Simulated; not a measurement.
## K on W(100): change of the work function

How does one ordered layer of K (hollow site) change the work function of W(100), and what dipole does each adsorbate carry?

Method: plane-wave DFT, PBE, built-in PAW.

## (1) Starting point

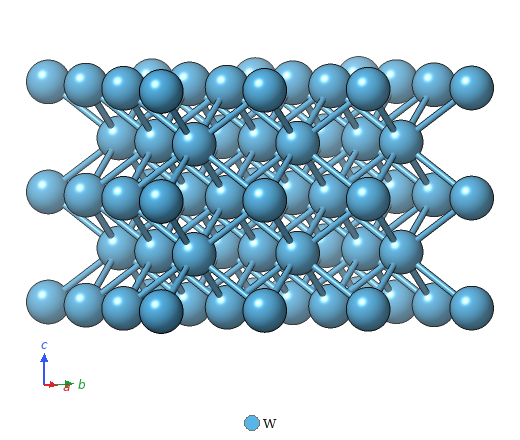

The starting structure, seen from the side, with the c axis up (tungsten blue). 3×3×1 cells are drawn. Some periodic images of atoms are drawn too.

The cell holds 5 atoms: 5 W. Cell: a = 3.160 Å, b = 3.160 Å, c = 24.320 Å, α = 90.0°, β = 90.0°, γ = 90.0°. Vacuum lies along c.

## (2) The clean slab

The bare slab comes first, as the zero from which every change is counted. The two lowest layers are held at bulk places and the upper ones relax. The dipole correction removes the false field that a one-sided slab makes across the periodic vacuum, so each face gets a flat vacuum level of its own.

input.yaml reads:

```yaml
crystal:
  lattice:
    - [3.16, 0.0, 0.0]
    - [0.0, 3.16, 0.0]
    - [0.0, 0.0, 24.32]
  atoms:
    - { symbol: W, position: [0.0, 0.0, 0.3700657895] }
    - { symbol: W, position: [0.5, 0.5, 0.4350328947] }
    - { symbol: W, position: [0.0, 0.0, 0.5] }
    - { symbol: W, position: [0.5, 0.5, 0.5649671053] }
    - { symbol: W, position: [0.0, 0.0, 0.6299342105] }
kpoints:
  mp_grid: { grid: [12, 12, 1] }
hamiltonian:
  xc: pbe
scf:
  occupations: { method: fermi_dirac, width: 0.1 }
  convergence: { dr2_threshold: 1.0e-08 }
efield:
  axis: 3
  dipole_correction: true
  ramp_position: 0.97
  ramp_width: 0.06
relax:
  f_tol: 0.02
  max_steps: 60
  constraints: [{ sites: [0, 1] }]
output:
  write_potential: true
  write_density: true
  volumetric_format: npy
```

On the command line:

```sh
$ dft run input.yaml --threads 4 --pin off --max-ram 6144MiB --backend cpu --events-out ev --progress --plain --runs-dir out
```

Numbers of over 12 decimals in the logs are rounded to 6 here.

What it wrote:

```text
Engine: dft, aarch64-unknown-linux-gnu
Pseudopotentials: kind: paw
Pseudopotential: W, paw, valence charge 14, recommended cutoff 420 eV (normal), W.paw
Functional definition: PBE
  parameter kappa = 0.804
  parameter beta = 0.066725
  exchange = pbe_x(kappa = kappa, mu = beta*pi^2/3)
  correlation = pbe_c(beta = beta)
Crystal: 5 atoms, lattice volume = 242.850 Å³
Basis set: ecut = 420 eV, 4785 PW (Γ), exchange–correlation on 48×48×360 points (8 copies of the dense FFT grid, shifted against one another)
Bands: 42, of which v1, the nominal top of the filled ones, is band 35 counted from 1 (34 counted from 0)
Symmetry: 8 space group operations
k-points: 28 of 144
Non-local potential: W, projectors of the file, l = 0: 3, l = 1: 2, l = 2: 2, l = 3: 1
PAW form: soft (Blöchl's): semilocal exchange-correlation on the pseudo side does not see the compensation charge
PAW one-centre angular grid: W, 590 points (default); XC on 64 Gauss nodes
Initial density: superposition of atomic densities (neutral atoms: chi_scale 0, normalization atom), corrected by the library's trained network
Initial wavefunctions: pseudopotential atomic-orbital guess
Functional: x = pbe(κ = 0.804, μ = 0.219515), c = pbe(β = 0.066725)
SCF iter   1: F=—  HF=-51918.951096 eV  |F-HF|=—  |Δ(HF+E_count)|=         —  Δρ=5.95e-3  dr2=2.55e-1  ethr=1.77e-3  p=0.000 e·Å  D=6.81e-15 V/Å  ΔV_dip=-0.00 eV  dr2_dipole=1.36e-7  V_vac-E_F(+/−)=4.35/4.35 eV  ⟨swp⟩=8.6  Hψ=5700  notcnv=0
efield: sawtooth ramp at fractional position 0.9700 (set: `efield.ramp_position`, or a place that a band, a saddle search or an elastic batch's reference lends), width 0.0600; the density the first Hamiltonian is built on has a dipole p = 0.000 e·Å; the dipole correction subtracts the counter field D = 6.81e-15 V/Å, which shifts the + side's vacuum level by -0.00 eV against the − side's; the planar-averaged density in the ramp window peaks in size at 1.3e-5 e/Å³
preconditioner: auto → LDOS  [metal: Δε(μ)=0.012 eV  Ē_g=4.218 eV  σ=0.100 eV  W_gap=0.03  n_scr=44 (ndim 8)  ℏωp=13.1 eV  f_vac=0.578  D(μ)=6.08/eV (n_scr^D=36)  β→1.0]
SCF iter   2: F=—  HF=-51918.934199 eV  |F-HF|=—  |Δ(HF+E_count)|=   1.69e-2  Δρ=4.40e-3  dr2=1.09e-1  ethr=3.64e-4  p=0.000 e·Å  D=4.17e-6 V/Å  ΔV_dip=-0.00 eV  dr2_dipole=3.08e-7  V_vac-E_F(+/−)=4.26/4.26 eV  ⟨swp⟩=2.3  Hψ=2028  notcnv=0
SCF iter   3: F=—  HF=-51918.923002 eV  |F-HF|=—  |Δ(HF+E_count)|=   1.12e-2  Δρ=1.09e-3  dr2=7.42e-3  ethr=1.56e-4  p=0.000 e·Å  D=2.29e-6 V/Å  ΔV_dip=-0.00 eV  dr2_dipole=1.82e-8  V_vac-E_F(+/−)=4.26/4.26 eV  ⟨swp⟩=2.0  Hψ=1782  notcnv=0
SCF iter   4: F=—  HF=-51918.923165 eV  |F-HF|=—  |Δ(HF+E_count)|=   1.63e-4  Δρ=3.17e-4  dr2=3.30e-4  ethr=1.06e-5  p=0.000 e·Å  D=1.72e-6 V/Å  ΔV_dip=-0.00 eV  dr2_dipole=1.10e-9  V_vac-E_F(+/−)=4.24/4.24 eV  ⟨swp⟩=2.3  Hψ=1596  notcnv=0
SCF iter   5: F=—  HF=-51918.923261 eV  |F-HF|=—  |Δ(HF+E_count)|=   9.64e-5  Δρ=1.24e-4  dr2=3.15e-5  ethr=4.72e-7  p=0.000 e·Å  D=1.00e-6 V/Å  ΔV_dip=-0.00 eV  dr2_dipole=1.38e-10  V_vac-E_F(+/−)=4.23/4.23 eV  ⟨swp⟩=3.1  Hψ=2006  notcnv=0
SCF iter   6: F=—  HF=-51918.923293 eV  |F-HF|=—  |Δ(HF+E_count)|=   3.16e-5  Δρ=4.17e-5  dr2=4.78e-6  ethr=4.50e-8  p=0.000 e·Å  D=1.96e-7 V/Å  ΔV_dip=-0.00 eV  dr2_dipole=5.97e-16  V_vac-E_F(+/−)=4.23/4.23 eV  ⟨swp⟩=2.6  Hψ=2033  notcnv=0
SCF iter   7: F=—  HF=-51918.923579 eV  |F-HF|=—  |Δ(HF+E_count)|=   2.87e-4  Δρ=1.09e-5  dr2=2.41e-7  ethr=6.83e-9  p=0.000 e·Å  D=5.72e-8 V/Å  ΔV_dip=-0.00 eV  dr2_dipole=9.73e-12  V_vac-E_F(+/−)=4.23/4.23 eV  ⟨swp⟩=3.0  Hψ=2273  notcnv=0
SCF iter   8: F=—  HF=-51918.923580 eV  |F-HF|=—  |Δ(HF+E_count)|=   8.23e-7  Δρ=2.94e-6  dr2=3.54e-8  ethr=3.44e-10  p=-0.000 e·Å  D=-2.19e-9 V/Å  ΔV_dip=0.00 eV  dr2_dipole=1.09e-13  V_vac-E_F(+/−)=4.23/4.23 eV  ⟨swp⟩=3.1  Hψ=2343  notcnv=0
SCF iter   9: F=-51918.923580 eV  HF=-51918.923580 eV  |F-HF|=8.37e-9  |Δ(HF+E_count)|=   5.98e-8  Δρ=8.67e-7  dr2=5.35e-9  ethr=1.43e-11  p=-0.000 e·Å  D=-1.94e-8 V/Å  ΔV_dip=0.00 eV  dr2_dipole=1.47e-12  V_vac-E_F(+/−)=4.23/4.23 eV  ⟨swp⟩=11.4  Hψ=8999  notcnv=0
SCF 1 converged in 9 iterations: F = -51918.923580 eV  dr2 = 5.35e-9
  greatest PAW one-centre occupation: 1.000 electrons in one spin orbital (limit 2), on the W atom at site 0 (counted from 0), in its partial waves of l = 0
relax step   1: F+E_penalty+E_count = -51918.92358024 eV  Δ(F+E_penalty+E_count) = +0.000e0 eV  max|allowed force component| = 1.592e0 eV/Å  Δτ_max = 0.0000 Å  (9 SCF iters, accepted)
Initial density: handed on by an earlier stage of this run
Initial wavefunctions: those handed on with the density
SCF iter   1: F=—  HF=-51918.860680 eV  |F-HF|=—  |Δ(HF+E_count)|=         —  Δρ=1.54e-2  dr2=6.16e0  ethr=3.10e-3  p=-0.000 e·Å  D=-1.58e-7 V/Å  ΔV_dip=0.00 eV  dr2_dipole=1.87e0  V_vac-E_F(+/−)=4.30/4.30 eV  ⟨swp⟩=6.5  Hψ=3751  notcnv=0
efield: sawtooth ramp at fractional position 0.9700 (set: `efield.ramp_position`, or a place that a band, a saddle search or an elastic batch's reference lends), width 0.0600; the density the first Hamiltonian is built on has a dipole p = -0.000 e·Å; the dipole correction subtracts the counter field D = -1.58e-7 V/Å, which shifts the + side's vacuum level by +0.00 eV against the − side's; the planar-averaged density in the ramp window peaks in size at 1.5e-6 e/Å³
preconditioner: auto → LDOS  [metal: Δε(μ)=0.006 eV  Ē_g=4.379 eV  σ=0.100 eV  W_gap=0.01  n_scr=44 (ndim 8)  ℏωp=13.1 eV  f_vac=0.587  D(μ)=5.24/eV (n_scr^D=14)  β→1.0]
SCF iter   2: F=—  HF=-51918.713984 eV  |F-HF|=—  |Δ(HF+E_count)|=   1.47e-1  Δρ=5.16e-3  dr2=4.47e-1  ethr=3.10e-3  p=0.010 e·Å  D=7.11e-3 V/Å  ΔV_dip=-0.17 eV  dr2_dipole=4.53e-2  V_vac-E_F(+/−)=4.02/4.20 eV  ⟨swp⟩=2.5  Hψ=1825  notcnv=0
SCF iter   3: F=—  HF=-51918.691290 eV  |F-HF|=—  |Δ(HF+E_count)|=   2.27e-2  Δρ=2.17e-3  dr2=7.74e-2  ethr=6.38e-4  p=0.001 e·Å  D=9.34e-4 V/Å  ΔV_dip=-0.02 eV  dr2_dipole=4.37e-3  V_vac-E_F(+/−)=4.21/4.23 eV  ⟨swp⟩=2.5  Hψ=1825  notcnv=0
SCF iter   4: F=—  HF=-51918.684666 eV  |F-HF|=—  |Δ(HF+E_count)|=   6.62e-3  Δρ=4.62e-4  dr2=2.96e-3  ethr=1.11e-4  p=0.004 e·Å  D=2.87e-3 V/Å  ΔV_dip=-0.07 eV  dr2_dipole=7.96e-4  V_vac-E_F(+/−)=4.16/4.23 eV  ⟨swp⟩=2.2  Hψ=1741  notcnv=0
SCF iter   5: F=—  HF=-51918.684365 eV  |F-HF|=—  |Δ(HF+E_count)|=   3.01e-4  Δρ=1.49e-4  dr2=1.60e-4  ethr=4.23e-6  p=0.004 e·Å  D=3.15e-3 V/Å  ΔV_dip=-0.08 eV  dr2_dipole=3.00e-6  V_vac-E_F(+/−)=4.15/4.23 eV  ⟨swp⟩=2.4  Hψ=1933  notcnv=0
[...]
SCF iter   6: F=—  HF=-51919.034438 eV  |F-HF|=—  |Δ(HF+E_count)|=   2.45e-6  Δρ=3.86e-5  dr2=9.60e-6  ethr=8.13e-8  p=0.007 e·Å  D=5.01e-3 V/Å  ΔV_dip=-0.12 eV  dr2_dipole=2.38e-6  V_vac-E_F(+/−)=4.13/4.25 eV  ⟨swp⟩=2.0  Hψ=1754  notcnv=0
SCF iter   7: F=—  HF=-51919.034732 eV  |F-HF|=—  |Δ(HF+E_count)|=   2.94e-4  Δρ=1.68e-5  dr2=1.14e-6  ethr=1.37e-8  p=0.006 e·Å  D=4.83e-3 V/Å  ΔV_dip=-0.12 eV  dr2_dipole=2.79e-7  V_vac-E_F(+/−)=4.13/4.25 eV  ⟨swp⟩=2.3  Hψ=1674  notcnv=0
SCF iter   8: F=—  HF=-51919.034732 eV  |F-HF|=—  |Δ(HF+E_count)|=   3.20e-7  Δρ=6.21e-6  dr2=1.03e-7  ethr=1.62e-9  p=0.006 e·Å  D=4.79e-3 V/Å  ΔV_dip=-0.12 eV  dr2_dipole=1.66e-10  V_vac-E_F(+/−)=4.13/4.25 eV  ⟨swp⟩=2.5  Hψ=1992  notcnv=0
SCF iter   9: F=—  HF=-51919.034733 eV  |F-HF|=—  |Δ(HF+E_count)|=   1.32e-7  Δρ=2.55e-6  dr2=3.68e-8  ethr=1.43e-11  p=0.006 e·Å  D=4.77e-3 V/Å  ΔV_dip=-0.12 eV  dr2_dipole=6.24e-10  V_vac-E_F(+/−)=4.13/4.25 eV  ⟨swp⟩=12.2  Hψ=9836  notcnv=0
SCF iter  10: F=-51919.034733 eV  HF=-51919.034733 eV  |F-HF|=8.15e-9  |Δ(HF+E_count)|=   8.21e-9  Δρ=7.82e-7  dr2=2.91e-9  ethr=1.43e-11  p=0.006 e·Å  D=4.77e-3 V/Å  ΔV_dip=-0.12 eV  dr2_dipole=2.47e-11  V_vac-E_F(+/−)=4.13/4.25 eV  ⟨swp⟩=9.2  Hψ=8766  notcnv=0
SCF 3 converged in 10 iterations: F = -51919.034733 eV  dr2 = 2.91e-9
relax step   3: F+E_penalty+E_count = -51919.03473260 eV  Δ(F+E_penalty+E_count) = -1.112e-1 eV  max|allowed force component| = 2.016e-1 eV/Å  Δτ_max = 0.0990 Å  (10 SCF iters, accepted)
SCF iter   1: F=—  HF=-51919.036582 eV  |F-HF|=—  |Δ(HF+E_count)|=         —  Δρ=7.31e-4  dr2=7.74e-3  ethr=3.62e-4  p=0.006 e·Å  D=4.77e-3 V/Å  ΔV_dip=-0.12 eV  dr2_dipole=1.41e-3  V_vac-E_F(+/−)=4.13/4.25 eV  ⟨swp⟩=1.9  Hψ=1723  notcnv=0
efield: sawtooth ramp at fractional position 0.9700 (set: `efield.ramp_position`, or a place that a band, a saddle search or an elastic batch's reference lends), width 0.0600; the density the first Hamiltonian is built on has a dipole p = 0.006 e·Å; the dipole correction subtracts the counter field D = 4.77e-3 V/Å, which shifts the + side's vacuum level by -0.12 eV against the − side's; the planar-averaged density in the ramp window peaks in size at 2.1e-6 e/Å³
preconditioner: auto → LDOS  [metal: Δε(μ)=0.017 eV  Ē_g=4.256 eV  σ=0.100 eV  W_gap=0.04  n_scr=44 (ndim 8)  ℏωp=13.1 eV  f_vac=0.581  D(μ)=6.09/eV (n_scr^D=36)  β→1.0]
SCF iter   2: F=—  HF=-51919.036463 eV  |F-HF|=—  |Δ(HF+E_count)|=   1.19e-4  Δρ=4.41e-4  dr2=2.28e-3  ethr=1.11e-5  p=0.006 e·Å  D=4.44e-3 V/Å  ΔV_dip=-0.11 eV  dr2_dipole=2.62e-5  V_vac-E_F(+/−)=4.14/4.25 eV  ⟨swp⟩=2.0  Hψ=1771  notcnv=0
SCF iter   3: F=—  HF=-51919.036284 eV  |F-HF|=—  |Δ(HF+E_count)|=   1.79e-4  Δρ=1.27e-4  dr2=1.73e-4  ethr=3.26e-6  p=0.006 e·Å  D=4.65e-3 V/Å  ΔV_dip=-0.11 eV  dr2_dipole=2.42e-8  V_vac-E_F(+/−)=4.14/4.25 eV  ⟨swp⟩=2.1  Hψ=1634  notcnv=0
SCF iter   4: F=—  HF=-51919.036259 eV  |F-HF|=—  |Δ(HF+E_count)|=   2.49e-5  Δρ=2.81e-5  dr2=2.75e-6  ethr=2.47e-7  p=0.006 e·Å  D=4.59e-3 V/Å  ΔV_dip=-0.11 eV  dr2_dipole=2.07e-8  V_vac-E_F(+/−)=4.14/4.25 eV  ⟨swp⟩=3.1  Hψ=1945  notcnv=0
SCF iter   5: F=—  HF=-51919.036537 eV  |F-HF|=—  |Δ(HF+E_count)|=   2.78e-4  Δρ=1.20e-5  dr2=5.50e-7  ethr=3.93e-9  p=0.006 e·Å  D=4.56e-3 V/Å  ΔV_dip=-0.11 eV  dr2_dipole=7.15e-9  V_vac-E_F(+/−)=4.14/4.25 eV  ⟨swp⟩=2.9  Hψ=2276  notcnv=0
SCF iter   6: F=—  HF=-51919.036538 eV  |F-HF|=—  |Δ(HF+E_count)|=   4.48e-7  Δρ=5.04e-6  dr2=1.34e-7  ethr=7.85e-10  p=0.006 e·Å  D=4.56e-3 V/Å  ΔV_dip=-0.11 eV  dr2_dipole=2.24e-9  V_vac-E_F(+/−)=4.14/4.25 eV  ⟨swp⟩=2.3  Hψ=1805  notcnv=0
SCF iter   7: F=—  HF=-51919.036538 eV  |F-HF|=—  |Δ(HF+E_count)|=   1.56e-7  Δρ=1.69e-6  dr2=1.86e-8  ethr=1.91e-10  p=0.006 e·Å  D=4.56e-3 V/Å  ΔV_dip=-0.11 eV  dr2_dipole=2.72e-10  V_vac-E_F(+/−)=4.14/4.25 eV  ⟨swp⟩=2.4  Hψ=1669  notcnv=0
SCF iter   8: F=-51919.036538 eV  HF=-51919.036538 eV  |F-HF|=9.17e-10  |Δ(HF+E_count)|=   2.06e-8  Δρ=2.85e-7  dr2=4.76e-10  ethr=1.43e-11  p=0.006 e·Å  D=4.56e-3 V/Å  ΔV_dip=-0.11 eV  dr2_dipole=4.89e-11  V_vac-E_F(+/−)=4.14/4.25 eV  ⟨swp⟩=11.2  Hψ=8810  notcnv=0
SCF 4 converged in 8 iterations: F = -51919.036538 eV  dr2 = 4.76e-10
relax step   4: F+E_penalty+E_count = -51919.03653794 eV  Δ(F+E_penalty+E_count) = -1.805e-3 eV  max|allowed force component| = 1.013e-2 eV/Å  Δτ_max = 0.0132 Å  (8 SCF iters, accepted)
NSCF: frozen V_eff on 28 k-points
the band table was solved once a step of the walk had ended and its energy, with any forces and stress, was formed, with the checks that follow a solve (5706 applications of the Hamiltonian). They found nothing against the state; the energy, forces and stress were not computed again (output.eigenvalues in the input reference)
WARN: The output density's exchange-correlation potential varies sharply where the density is thin. Do not read a vacuum level from v_tot or v_xc, or from such a field of the output density. On a cell that repeats whose density bears no net charge and no dipole along the vacuum's axis use v_es (v_loc + v_h of the components); under efield.dipole_correction with no amplitude use v_es + v_field, which holds any externa [...]
SCF converged after 8 iterations
Free energy (F): -51919.036538 eV
Harris-Foulkes:  -51919.036538 eV  (|F-HF|=9.17e-10)
Internal energy: -51918.841452 eV  (E = F + TS)
E sigma→0 (E₀):  -51918.938995 eV
Entropy (-TS):   -0.195086 eV (-39.017 meV/atom)
Fermi energy:    4.625999 eV
Dipole field:    D = 0.004553 V/Å  (p = 0.006111 e·Å, saw-weighted, corrected)
Work function:   Φ+ = 4.1402 eV   Φ− = 4.2509 eV
Levels:          The Fermi level and band energies are counted from a zero that moves with the ramp; work functions are not
--- Per-component energies (eV) ---
  E_band       = -1645.874117
  E_kinetic    = 2239.392053
  E_local      = -86026.431704  (includes V_loc(G=0)·N_el)
  E_nonlocal   = 8.030762
  E_hartree    = 41971.393780
  E_xc         = -1327.462600
  E_vxc        = -1184.410986  (∫ρ·V_xc dr)
  E_paw        = -42812.968297  (= ΣΔE_a)
  E_vpaw       = -625.239658  (= ΣTr[D̂ρ^β])
  E_aug_tail   = -0.000292  (compensation charges beyond the density's cutoff)
  E_efield     = 0.000014  (sawtooth field / dipole correction)
  E_vefield    = 0.001484  (∫n·V_field dr)
  E_ewald      = 34029.204834
  E_smearing   = -0.195086  (= −TS)
  E_closure    = -0.000000  (closes the sum)
  Σ components = -51919.036538   (vs F -51919.036538, Δ=0.00e0)
--- Forces (eV/Å), atoms counted from 1 ---
  atom   1  W      0.00000000    -0.00000000     1.17619827
  atom   2  W     -0.00000000     0.00000000    -1.16365842
  atom   3  W      0.00000000     0.00000000     0.00643896
  atom   4  W     -0.00000000     0.00000000    -0.00883341
  atom   5  W     -0.00000000     0.00000000    -0.01013391
  max |Σ_I F_I| component: 1.15e-5 eV/Å
--- Band table (eV; the first three rows and the last of 28) ---
  k-point 0: bands = [... 31 lower, 3.9668, 3.9668, 4.2629, 4.3964, 4.5526, 4.7209, 4.7256, 4.7256, ... 3 higher]
  k-point 1: bands = [... 31 lower, 3.9951, 4.0760, 4.0848, 4.3099, 4.4402, 4.6657, 5.2346, 5.2855, ... 3 higher]
  k-point 2: bands = [... 31 lower, 3.8308, 3.8974, 3.9275, 4.0569, 4.7980, 5.0730, 5.4757, 5.6383, ... 3 higher]
  k-point 27: bands = [... 31 lower, 3.6812, 3.6812, 6.3929, 6.3929, 6.4506, 6.5904, 7.0051, 7.0051, ... 3 higher]
--- Relaxed structure (4 steps of the walk, 3 accepted, 0 SCFs on fresh bases) ---
  F+E_penalty+E_count = -51919.03653794 eV   max|allowed force component| = 1.013e-2 eV/Å
  atoms:
    - { symbol: W, position: [0.0, 0.0, 0.3700657895] }
    - { symbol: W, position: [0.500000, 0.500000, 0.435033] }
    - { symbol: W, position: [0, 0, 0.499966] }
    - { symbol: W, position: [0.500000, 0.500000, 0.567590] }
    - { symbol: W, position: [-5.274927382685451e-18, 0, 0.626407] }
```

Elapsed: 30 s, on 4 threads of Arm Neoverse V1, shared host; peak memory 0.63 GiB; 1.8 min of CPU time.

Relaxation path:

| step | energy less that of the first step (eV) | largest force component (eV/Å) |
| --- | --- | --- |
| 1 | 0.0000 | 1.5923 |
| 2 | 0.2389 | 2.9711 |
| 3 | -0.1112 | 0.2016 |
| 4 | -0.1130 | 0.0101 |

Relaxation step 2 was tried and not accepted.

Forces are held to the 8 operations that the run works with; a distortion that breaks them can't arise in this run.

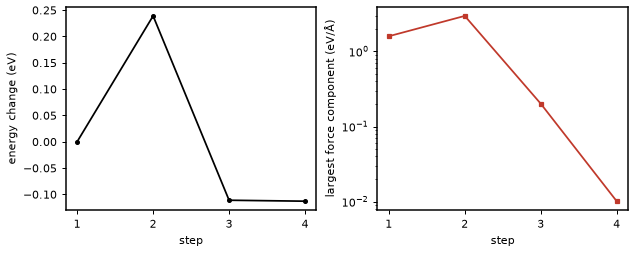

Energy and largest force along the relaxation.

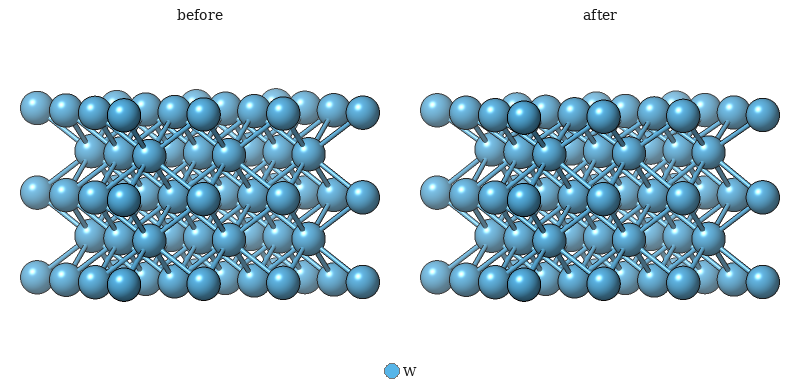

Before and after, at one scale.

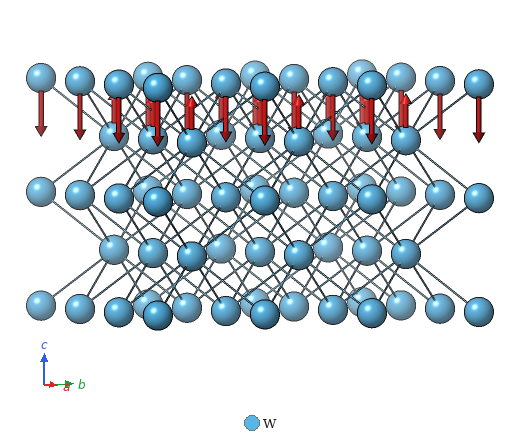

Displacements in the relaxation, exaggerated; the longest in the cell stands for 0.09 Å. 3×3×1 cells are drawn. Some periodic images of atoms are drawn too.

The atoms that moved most (Å):

| atom | dx | dy | dz | length |
| --- | --- | --- | --- | --- |
| W5 | 0.000 | 0.000 | -0.086 | 0.086 |
| W4 | 0.000 | 0.000 | 0.064 | 0.064 |

The relaxed structure:

```cif
data_structure
_symmetry_space_group_name_H-M 'P 1'
_symmetry_Int_Tables_number 1
_cell_length_a 3.1600
_cell_length_b 3.1600
_cell_length_c 24.3200
_cell_angle_alpha 90.000
_cell_angle_beta 90.000
_cell_angle_gamma 90.000
_cell_volume 242.85
loop_
_atom_site_label
_atom_site_type_symbol
_atom_site_fract_x
_atom_site_fract_y
_atom_site_fract_z
_atom_site_occupancy
W1 W 0.00000 0.00000 0.37007 1
W2 W 0.50000 0.50000 0.43503 1
W3 W 0.00000 0.00000 0.49997 1
W4 W 0.50000 0.50000 0.56759 1
W5 W 0.00000 0.00000 0.62641 1
```

Numbers from this step:

- energy at zero smearing: -51918.9390 eV
- work function, upper face: 4.140 eV
- work function, lower face: 4.251 eV
- dipole along the normal: 0.006111 e·Å
- step between the vacuum levels: -0.1107 eV

Running mean over 1.58 Å of the planar mean; the ramp of the sawtooth is left out. Table of electron's electrostatic potential energy less the Fermi level by z:

| z (Å) | electron's electrostatic potential energy less the Fermi level (eV) |
| --- | --- |
| 4 | 4.25 |
| 6 | 4.16 |
| 8 | -2.58 |
| 10 | -12.4 |
| 12 | -12.6 |
| 14 | -13.4 |
| 16 | -5.21 |
| 18 | 3.99 |
| 20 | 4.14 |

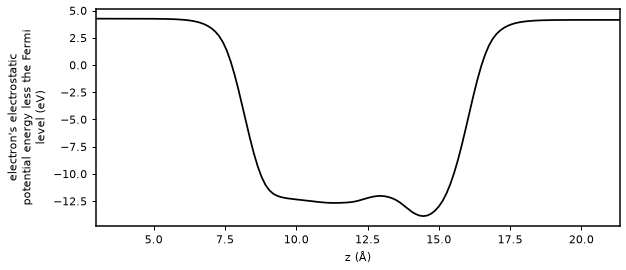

Electron's electrostatic potential energy less the Fermi level against z.

The relaxation took 4 steps and lowered the energy by 0.11 eV; the largest force on the free atoms ends at 0.010 eV/Å.

The work function of the upper face is 4.14 eV.

(Continued in part 2 of 2.)

[Logs are printed without paths, hosts, clocks, repeated set-up lines and the standing remarks that a program may print on its own settings, such as how far it seeks lower states.]

[Hosts, paths, dates, database ids (printed as entryN), source tags and the programs' standing remarks are cut or masked in the printed files.]

[Maps of the electrostatic potential energy from the program leave out the sawtooth potential of an applied field or a dipole correction, so their vacuum need not be flat; planar profiles and work functions include it.]
